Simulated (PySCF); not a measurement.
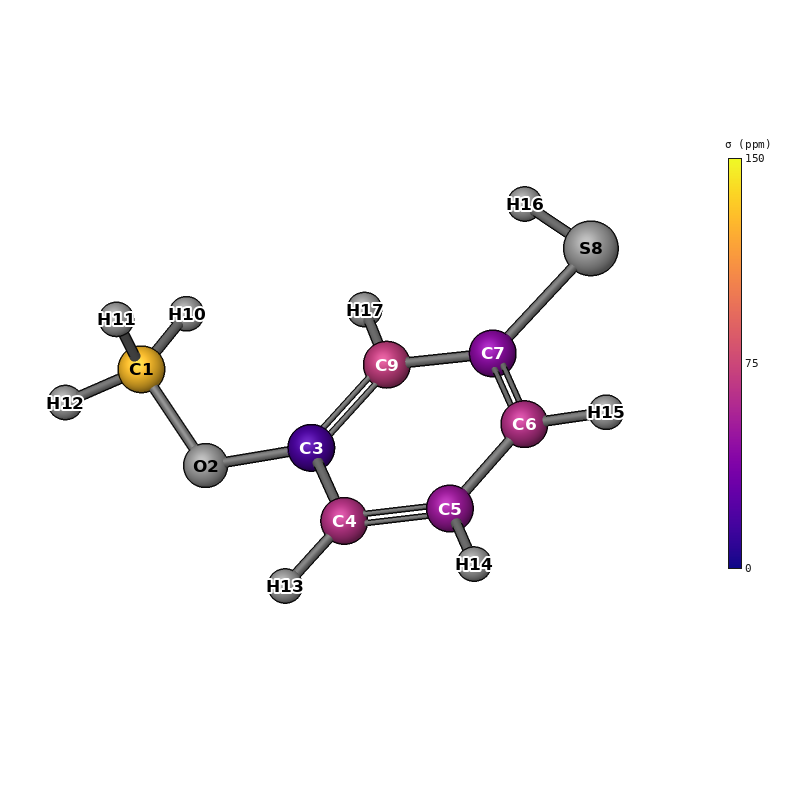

Atoms are coloured by their isotropic NMR shieldings (C only, the others grey). Geometry: an image of a reaction path computed with GFN2-xTB, not a minimum. Properties computed with GIAO PBE0/pcSseg-1 NMR shielding, non-relativistic, gas phase (PySCF 2.14.0).

Question: Which C atom is the most shielded (lowest chemical shift)?

Answer: C1 (129.2 ppm).

Question: Which C atom is the least shielded (highest chemical shift)?

Answer: C3 (18.5 ppm).

Question: How wide is the range of C shifts?

Answer: 110.7 ppm.

List the isotropic NMR shieldings of the C atoms.

| atom | σ (ppm) |
| --- | --- |
| C1 | 129.2 |
| C3 | 18.5 |
| C4 | 65.6 |
| C5 | 51.5 |
| C6 | 64.4 |
| C7 | 43.6 |
| C9 | 70.6 |

Cost: the PBE0/pcSseg-1 NMR shielding run behind this (17 atoms in its input) took 30 s on one thread of Intel Xeon Platinum 8581C, with a peak memory of 0.92 GiB. The host was shared with other jobs.
